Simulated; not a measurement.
# Band gap of ZrSe2/ZrSe2 (1T multilayer) from density functionals to GW

What gap does each level of theory give for ZrSe2/ZrSe2 (1T multilayer), and in what time?

Calculated with an electronic-structure code; density functionals, hybrids and G0W0, plane waves, PAW.

### Step 1. The structure

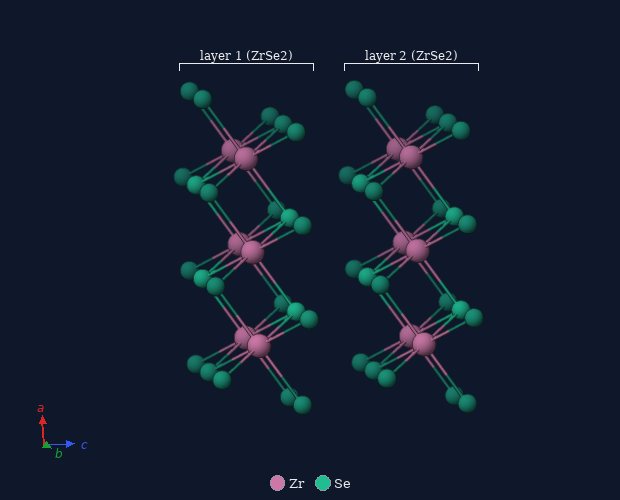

Start, viewed from the side, with the c axis across the page; zirconium pink, selenium teal. 2×1×1 cells are drawn. Some periodic images of atoms are drawn too.

The cell holds 6 atoms: 2 Zr and 4 Se. Its edges and angles: a = 3.713 Å, b = 3.713 Å, c = 41.400 Å, α = 90.0°, β = 90.0°, γ = 120.0°. Regions: layer 1 (ZrSe2), 3 atoms (1 Zr and 2 Se); layer 2 (ZrSe2), 3 atoms (1 Zr and 2 Se). Vacuum lies along c.

The structure was relaxed with LDA. The runs that relaxed it are not among those shown. The Coulomb interaction is cut off across the vacuum.

The logs state that the PAW files were generated under PBE.

### Step 2. LDA on the 6×6×1 mesh

Levels along a band path and on the mesh show where this functional puts the band edges.

This step: DFT, LDA, plane waves, PAW; PAW set soft_1.

The input, input.yaml:

```yaml
crystal:
  lattice:
    - [3.7126241146, 0.0, 0.0]
    - [-1.8563120573, 3.2152267979, 0.0]
    - [0.0, 0.0, 41.4]
  atoms:
    - { symbol: Zr, position: [0.0, 0.0, 0.4281342289] }
    - { symbol: Se, position: [0.3333333333, 0.6666666667, 0.4661160946] }
    - { symbol: Se, position: [0.6666666667, 0.3333333333, 0.39033827] }
    - { symbol: Zr, position: [0.0, 0.0, 0.5718657711] }
    - { symbol: Se, position: [0.3333333333, 0.6666666667, 0.60966173] }
    - { symbol: Se, position: [0.6666666667, 0.3333333333, 0.5338839054] }
  periodic: [true, true, false]
kpoints:
  mp_grid: { grid: [6, 6, 1] }
  band_path:
    path:
      - [0, 0, 0]
      - [0.5, 0, 0]
      - [0.3333333333333, 0.3333333333333, 0]
      - [0, 0, 0]
    npoints: 10
hamiltonian:
  xc: lda
  pseudopotentials: { kind: paw, paw: { folder: soft_1 }, xc_functional: pbe }
scf:
  occupations: { method: fermi_dirac, width: 0.02 }
  n_extra_bands: 6
output:
  eigenvalues: true
  forces: true
  stress: true
  write_density: true
  write_potential: true
  elf: true
  volumetric_format: npy
```

The run is started by

```console
$ dft run input.yaml --threads 4 --pin off --max-ram 17510MiB --backend cpu --events-out ev --progress --plain --runs-dir out
```

Numbers of over 12 decimals in the logs are rounded to 6 here.

Output:

```text
scf.n_extra_bands = 6 over 44 filled bands (N_el = 88.0): the run solves 50 bands
Engine: dft, aarch64-unknown-linux-gnu
Pseudopotentials: kind: paw
Pseudopotential: Zr, paw, valence charge 12, recommended cutoff 420 eV (normal), soft_1/Zr.paw
Pseudopotential: Se, paw, valence charge 16, recommended cutoff 420 eV (normal), soft_1/Se.paw
Functional definition: SPW92
  exchange = slater_x
  correlation = pw_c
Crystal: 6 atoms, lattice volume = 494.189 Å³
Basis set: ecut = 420 eV, 9715 PW (Γ)
Bands: 50, of which v1, the nominal top of the filled ones, is band 44 counted from 1 (43 counted from 0)
Symmetry: 12 space group operations
Space group: P-3m1 (ITA 164), of the structure as read, at distance tolerance 7.9e-5 Å
k-points: 7 of 36
Non-local potential: Zr, projectors of the file, l = 0: 3, l = 1: 2, l = 2: 2, l = 3: 1
Non-local potential: Se, projectors of the file, l = 0: 2, l = 1: 2, l = 2: 3, l = 3: 1
PAW form: soft (Blöchl's): semilocal exchange-correlation on the pseudo side does not see the compensation charge
PAW frozen core: Zr, regenerated for the run's functional, and the local potential with it (the file was generated under x = pbe(κ = 0.804, μ = 0.219515), c = pbe(β = 0.066725))
PAW frozen core: Se, regenerated for the run's functional, and the local potential with it (the file was generated under x = pbe(κ = 0.804, μ = 0.219515), c = pbe(β = 0.066725))
PAW one-centre angular grid: Zr, 590 points (default); XC on 64 Gauss nodes
PAW one-centre angular grid: Se, 590 points (default); XC on 64 Gauss nodes
Initial density: superposition of atomic densities (neutral atoms: chi_scale 0, normalization atom)
Initial wavefunctions: pseudopotential atomic-orbital guess
Functional: x = slater, c = lda
SCF iter   1: F=—  HF=-29697.035562 eV  |F-HF|=—  |Δ(HF+E_count)|=         —  Δρ=2.10e-2  dr2=3.25e0  ethr=3.10e-3  ⟨swp⟩=10.7  Hψ=1668  notcnv=0
preconditioner: auto → Resta (q_TF=auto, 2.046 Å⁻¹)  ε∞=2.6  [insulator: Δε(μ)=0.777 eV  Ē_g=7.530 eV  σ=0.020 eV  W_gap=1.00  n_scr=80 (ndim 8)  ℏωp=9.4 eV  f_vac=0.693  D(μ)=0.00/eV (n_scr^D=0)  ε∞_Penn≈2.6  vacuum switching on, ρ_ref=4.1e-3 e/Å³]
SCF iter   2: F=—  HF=-29696.038484 eV  |F-HF|=—  |Δ(HF+E_count)|=   9.97e-1  Δρ=8.26e-3  dr2=4.83e-1  ethr=3.10e-3  ⟨swp⟩=3.9  Hψ=692  notcnv=0  defer=10
preconditioner: auto → LDOS  [insulator: Δε(μ)=0.192 eV  Ē_g=7.016 eV  σ=0.020 eV  W_gap=0.98  n_scr=80 (ndim 8)  ℏωp=9.4 eV  f_vac=0.693  D(μ)=0.11/eV (n_scr^D=2)  ε∞_Penn≈2.8  β→1.0]
SCF iter   3: F=—  HF=-29696.095553 eV  |F-HF|=—  |Δ(HF+E_count)|=   5.71e-2  Δρ=6.46e-3  dr2=1.00e0  ethr=5.49e-4  ⟨swp⟩=4.4  Hψ=867  notcnv=0  defer=10
SCF iter   4: F=—  HF=-29695.908172 eV  |F-HF|=—  |Δ(HF+E_count)|=   1.87e-1  Δρ=1.39e-3  dr2=2.74e-2  ethr=5.49e-4  ⟨swp⟩=4.1  Hψ=647  notcnv=0  defer=9
SCF iter   5: F=—  HF=-29695.903067 eV  |F-HF|=—  |Δ(HF+E_count)|=   5.10e-3  Δρ=2.78e-4  dr2=6.30e-4  ethr=3.11e-5  ⟨swp⟩=3.0  Hψ=600  notcnv=0  defer=9
SCF iter   6: F=—  HF=-29695.902950 eV  |F-HF|=—  |Δ(HF+E_count)|=   1.17e-4  Δρ=1.08e-4  dr2=1.95e-4  ethr=7.16e-7  ⟨swp⟩=3.9  Hψ=759  notcnv=0  defer=9
SCF iter   7: F=—  HF=-29695.902948 eV  |F-HF|=—  |Δ(HF+E_count)|=   1.95e-6  Δρ=4.08e-5  dr2=5.17e-6  ethr=2.22e-7  ⟨swp⟩=2.9  Hψ=437  notcnv=0  defer=9
SCF iter   8: F=—  HF=-29695.903107 eV  |F-HF|=—  |Δ(HF+E_count)|=   1.59e-4  Δρ=1.10e-5  dr2=2.46e-7  ethr=5.87e-9  ⟨swp⟩=3.3  Hψ=755  notcnv=0  defer=9
SCF iter   9: F=-29695.903107 eV  HF=-29695.903107 eV  |F-HF|=4.81e-9  |Δ(HF+E_count)|=   2.48e-7  Δρ=2.79e-6  dr2=2.67e-8  ethr=1.14e-10  ⟨swp⟩=23.7  Hψ=3532  notcnv=0
SCF 1 converged in 9 iterations: F = -29695.903107 eV  dr2 = 2.67e-8
[...]
NSCF: frozen V_eff on 31 k-points
WARN: The output density's exchange-correlation potential varies sharply where the density is thin. Do not read a vacuum level from v_tot or v_xc, or from such a field of the output density. On a cell that repeats whose density bears no net charge and no dipole along the vacuum's axis use v_es (v_loc + v_h of the components); under efield.dipole_correction with no amplitude use v_es + v_field, which holds any externa [...]
SCF converged after 9 iterations
Free energy (F): -29695.903107 eV
Harris-Foulkes:  -29695.903107 eV  (|F-HF|=4.81e-9)
Internal energy: -29695.902695 eV  (E = F + TS)
E sigma→0 (E₀):  -29695.902901 eV
Entropy (-TS):   -0.000412 eV (-0.069 meV/atom)
Fermi energy:    -5.557883 eV
--- Per-component energies (eV) ---
  E_band       = -3071.572444
  E_kinetic    = 1081.037451
  E_local      = -396948.791454  (includes V_loc(G=0)·N_el)
  E_nonlocal   = -1247.694728
  E_hartree    = 197872.716012
  E_xc         = -648.817404
  E_vxc        = -730.547462  (∫ρ·V_xc dr)
  E_paw        = -13900.139835  (= ΣΔE_a)
  E_vpaw       = -971.012176  (= ΣTr[D̂ρ^β])
  E_aug_tail   = -0.001544  (compensation charges beyond the density's cutoff)
  E_ewald      = 184086.178567
  E_core_change = 9.610240  (= ΣΔE_core)
  E_smearing   = -0.000412  (= −TS)
  E_closure    = -0.000000  (closes the sum)
  Σ components = -29695.903107   (vs F -29695.903107, Δ=0.00e0)
--- Forces (eV/Å), atoms counted from 1 ---
  atom   1  Zr     0.00000000    -0.00000000     0.00063157
  atom   2  Se    -0.00000000    -0.00000000     0.00017966
  atom   3  Se     0.00000000     0.00000000     0.00080723
  atom   4  Zr     0.00000000     0.00000000    -0.00063157
  atom   5  Se     0.00000000    -0.00000000    -0.00080723
  atom   6  Se    -0.00000000     0.00000000    -0.00017966
  max |Σ_I F_I| component: 2.31e-18 eV/Å
--- 2D stress c σ (N/m, compression-positive) ---
        0.003413       0.000000       0.000000
       -0.000000       0.003413       0.000000
        0.000000       0.000000       0.000000
  P = ½ c Tr σ = 0.0034 N/m
--- Band table (eV; the first three rows and the last of 7) ---
  k-point 0: bands = [... 40 lower, -5.7857, -5.7857, -5.6382, -5.6382, -4.6838, -4.6838, -4.6609, -4.6609, ... 2 higher]
  k-point 1: bands = [... 40 lower, -6.7754, -6.5328, -6.3602, -6.1217, -4.7423, -4.7242, -3.8699, -3.8406, ... 2 higher]
  k-point 2: bands = [... 40 lower, -7.3197, -6.9497, -6.7318, -6.6588, -5.2661, -5.1549, -3.2712, -3.1990, ... 2 higher]
  k-point 6: bands = [... 40 lower, -8.0489, -7.8456, -7.8456, -7.5999, -3.8716, -3.8363, -3.4482, -3.4482, ... 2 higher]
```

Elapsed: 7.1 s, on 4 threads of Arm Neoverse V2, shared host; peak memory 1 GiB.

The column dr2 measures how far the density is from self-consistency, as an energy; F and HF (Harris–Foulkes) agree once it is small.

Numbers from this step:

```
filled bands                    : 44
gap                             : 0.1689 eV
valence top at                  : Γ
conduction bottom at            : M
least direct gap                : 0.9544 eV
cell height                     : 41.4 Å
thickness between outer atoms   : 9.080 Å
ionisation potential (top face) : 5.638 eV
electron affinity (top face)    : 5.469 eV
```

Over mesh and path the gap is 0.169 eV, from k = Γ to k = (0.500, 0.000, 0.000). The least direct gap found is 0.954 eV, at k = Γ. The program's warnings for this run: xc potential rough in thin density.

### Step 3. LDA+SOC on the 6×6×1 mesh

This run has two-component orbitals with spin-orbit coupling.

This step: DFT, LDA with spin-orbit coupling, plane waves, PAW; PAW set soft_1.

input.yaml: that of step 2 with these lines changed.

```diff
@@ -16,14 +16,13 @@
   band_path:
-    path:
-      - [0, 0, 0]
-      - [0.5, 0, 0]
-      - [0.3333333333333, 0.3333333333333, 0]
-      - [0, 0, 0]
-    npoints: 10
+    path: [[0.0, 0.0, 0.0], [0.5, 0.0, 0.0], [0.3333333333, 0.3333333333, 0.0]]
+    npoints: 1
 hamiltonian:
   xc: lda
-  pseudopotentials: { kind: paw, paw: { folder: soft_1 }, xc_functional: pbe }
+  pseudopotentials: { kind: paw_fr, paw: { folder: soft_1 }, xc_functional: pbe }
 scf:
   occupations: { method: fermi_dirac, width: 0.02 }
-  n_extra_bands: 6
+  n_extra_bands: 12
+magnetization:
+  noncollinear: true
+  spin_orbit: true
 output:
@@ -32,5 +31 @@
   stress: true
-  write_density: true
-  write_potential: true
-  elf: true
-  volumetric_format: npy
```

Output:

```text
[...]
non-collinear run that drives no moment, with spin-orbit: no starting moment large enough to seed its density (crystal.atoms[].spin), no starting occupations that ask for one, no magnetisation constraint and no magnetic field, so the semilocal B_xc is pinned to zero
Crystal: 6 atoms, lattice volume = 494.189 Å³
Basis set: ecut = 420 eV, 9715 PW (Γ)
Bands: 100, of which v1, the nominal top of the filled ones, is band 88 counted from 1 (87 counted from 0)
Symmetry: 12 space group operations + 12 with time reversal
[...]
k-points: 7 of 36
Projection manifold: j_resolved (fully-relativistic pseudo-atomic orbitals)
[...]
atom   2  Se     0.00000000    -0.00000000     0.02332965
  atom   3  Se     0.00000000     0.00000000    -0.02571743
  atom   4  Zr    -0.00000000     0.00000000    -0.00467891
  atom   5  Se     0.00000000    -0.00000000     0.02571743
  atom   6  Se     0.00000000     0.00000000    -0.02332965
  max |Σ_I F_I| component: 3.47e-18 eV/Å
--- 2D stress c σ (N/m, compression-positive) ---
       -0.207712       0.000000       0.000000
        0.000000      -0.207712       0.000000
        0.000000       0.000000       0.000000
  P = ½ c Tr σ = -0.2077 N/m
--- Band table (eV; the first three rows and the last of 7) ---
  k-point 0: bands = [... 84 lower, -5.6302, -5.6302, -5.4795, -5.4795, -4.6810, -4.6810, -4.6737, -4.6737, ... 8 higher]
  k-point 1: bands = [... 84 lower, -6.3889, -6.3889, -6.0770, -6.0770, -4.7366, -4.7366, -4.7192, -4.7192, ... 8 higher]
  k-point 2: bands = [... 84 lower, -6.8287, -6.8287, -6.5674, -6.5674, -5.2603, -5.2603, -5.1502, -5.1502, ... 8 higher]
  k-point 6: bands = [... 84 lower, -7.8165, -7.8165, -7.5977, -7.5977, -3.8650, -3.8650, -3.8303, -3.8303, ... 8 higher]
[key lines of the parts left out:]
SCF converged after 11 iterations
Magnetization: |M| = 0.0000 μB,  M = (+0.0000, +0.0000, +0.0000) μB
Free energy (F): -29698.169716 eV
Fermi energy:    -5.490290 eV
```

The job ended after 33 s (4 threads; peak memory 2.9 GiB).

Numbers from this step:

| Quantity | Value |
| --- | --- |
| gap | 0.01563 eV |
| valence top at | Γ |
| conduction bottom at | M |
| least direct gap | 0.7985 eV |
| cell height | 41.4 Å |
| thickness between outer atoms | 9.080 Å |
| ionisation potential (top face) | 5.479 eV |
| electron affinity (top face) | 5.464 eV |

Over mesh and listed points the gap is 0.016 eV, from k = Γ to k = (0.500, 0.000, 0.000). The least direct gap found is 0.798 eV, at k = Γ. A gap this narrow can be one between bands that have crossed; their order was not checked. It is no wider than five times the smearing of 0.02 eV. LDA+SOC against LDA: 0.016 − 0.169 = −0.153 eV, with the same mesh, set of files (read in its fully relativistic form for the spin-orbit run) and cutoff, and both edges at the same k points. The spin-orbit run sees mesh and listed points alone, so its gap is an upper bound: the coupling can move an edge off these points, and the change over the zone, its sign included where it is small, is not known. The order of the bands was not checked, so with a gap cut this far they may have crossed.

### Step 4. HSE06 on the 6×6×1 mesh

HSE06 mixes in a quarter of exact exchange at short range.

This step: DFT, HSE06, plane waves, PAW; PAW set soft_1.

input.yaml, the sections that differ from step 3:

```yaml
hamiltonian:
  xc: hse06
  pseudopotentials: { kind: paw, paw: { folder: soft_1 } }
scf:
  occupations: { method: fixed }
  n_extra_bands: 6
output:
  eigenvalues: true
# crystal, kpoints: as in step 3
# magnetization: removed
```

Output:

```text
[...]
davidson cushion auto → on  (no smearing: the cushion is to keep the highest requested band from converging to the state above it; pin scf.eigensolver.cushion to override)
Crystal: 6 atoms, lattice volume = 494.189 Å³
Basis set: ecut = 420 eV, 9715 PW (Γ)
Bands: 50, of which v1, the nominal top of the filled ones, is band 44 counted from 1 (43 counted from 0)
Symmetry: 12 space group operations
[...]
k-points: 7 of 36
[...]
k-point 0: bands = [... 40 lower, -6.1139, -6.1139, -5.9579, -5.9579, -4.1832, -4.1832, -4.1587, -4.1587, ... 2 higher]
  k-point 1: bands = [... 40 lower, -7.1764, -6.8719, -6.6782, -6.4641, -4.2544, -4.2471, -3.3189, -3.3025, ... 2 higher]
  k-point 2: bands = [... 40 lower, -7.7856, -7.4024, -7.1651, -7.0773, -4.8369, -4.7330, -2.6015, -2.5236, ... 2 higher]
  k-point 6: bands = [... 40 lower, -8.6318, -8.4033, -8.4033, -8.1898, -3.2529, -3.2036, -2.8026, -2.8026, ... 2 higher]
  the weakly bound empty levels are not read free of the cell's end (exact_exchange)
[key lines of the parts left out:]
Free energy (F): -30263.260631 eV
Fermi energy:    -5.957923 eV
```

Elapsed: 2.4 min, on 4 threads; peak memory 8.7 GiB.

Numbers from this step:

```yaml
gap: 0.8830 eV
valence_top_at: Γ
conduction_bottom_at: M
least_direct_gap: 1.775 eV
ionisation_potential_top_face: 5.958 eV
electron_affinity_top_face: 5.075 eV
exact_exchange_fraction: 0.25
```

Over mesh and listed points the gap is 0.883 eV, from k = Γ to k = (0.500, 0.000, 0.000). The least direct gap found is 1.775 eV, at k = Γ. HSE06 against LDA: 0.883 − 0.169 = +0.714 eV. The runs also differ in occupations, so how much of this comes from the functional alone is not known.

### Step 5. G0W0@LDA, 6×6×1 mesh, 588 empty bands, screening to 65 eV, PAW set soft_1 files

G0W0 replaces the xc potential by a self-energy built once from the orbitals of the start. Levels are corrected in the window of bands that the input names, at points of the mesh.

This step: G0W0 on LDA, plane waves, PAW; PAW set soft_1.

input.yaml: that of step 4 with these lines changed.

```diff
@@ -15,12 +15,13 @@
   mp_grid: { grid: [6, 6, 1] }
-  band_path:
-    path: [[0.0, 0.0, 0.0], [0.5, 0.0, 0.0], [0.3333333333, 0.3333333333, 0.0]]
-    npoints: 1
 hamiltonian:
-  xc: hse06
-  pseudopotentials: { kind: paw, paw: { folder: soft_1 } }
+  xc: lda
+  pseudopotentials: { kind: paw, paw: { folder: soft_1 }, xc_functional: pbe }
 scf:
   occupations: { method: fixed }
-  n_extra_bands: 6
-output:
-  eigenvalues: true
+  convergence: { dr2_threshold: 1.0e-10 }
+gw:
+  n_empty_bands: 588
+  ecut_chi: 65.0
+  qp_bands: [v2, c2]
+  qp_kpoints: band_edges
+  screening: { model: contour_deformation }
```

Output:

```text
[...]
Crystal: 6 atoms, lattice volume = 494.189 Å³
Basis set: ecut = 420 eV, 9715 PW (Γ)
Bands: 53, of which v1, the nominal top of the filled ones, is band 44 counted from 1 (43 counted from 0)
Symmetry: 12 space group operations
[...]
k-points: 7 of 36
[...]
1    46     -4.7242   -10.5348    -4.5737   -15.7972  0.6930    -3.9980    -4.0355  root
[...]
3    43     -6.9231   -17.1149     1.9262   -15.0959  0.6883    -7.0166    -7.0159  root
     3    44     -6.6707   -17.6149     1.9119   -15.6031  0.6982    -6.7710    -6.7706  root
     3    45     -5.4693   -10.2932    -4.0173   -14.9181  0.7016    -4.8378    -4.8617  root
     3    46     -5.3367   -10.5773    -4.0027   -15.2036  0.7002    -4.6861    -4.7131  root
[key lines of the parts left out:]
SCF converged after 12 iterations
Free energy (F): -29695.903028 eV
Fermi energy:    -5.637614 eV
```

The job ended after 7.5 min (4 threads; peak memory 4.8 GiB; 29 min of CPU time).

This step gave:

```
bands summed                                    : 632
plane waves in the screening matrix             : 625
G0W0 gap over the corrected points              : 0.7689 eV
k of the valence top                            : 0, 0, 0
k of the conduction bottom                      : 0, -0.5, 0
starting gap on the mesh                        : 0.1683 eV
Z at the valence top                            : 0.7094
Z at the conduction bottom                      : 0.7016
least direct G0W0 gap over the corrected points : 1.690 eV
```

Over 4 of 7 irreducible mesh points the G0W0 gap is 0.769 eV, from k = Γ to k = (0.000, -0.500, 0.000). The LDA gap of this run on the mesh is 0.168 eV. The two states that bound the G0W0 gap lie that far apart at the start, so the correction of the gap is 0.769 − 0.168 = +0.601 eV.

(Continued in part 2 of 2.)

[Paths, hosts, dates, memory and timing lines, banners, echoed tables and standing remarks are left out of the program output.]

[Logs are printed without paths, hosts, clocks, repeated set-up lines and the standing remarks that a program may print on its own settings, such as how far it seeks lower states.]

[Runs of the session that timed out or met a known fault of the program may be left out.]

[Cells called generated may have been cut or substituted from an entry of the Crystallography Open Database or the Materials Project.]

[Hosts, paths, dates, database ids (printed as entryN), source tags and the programs' standing remarks are cut or masked in the printed files.]
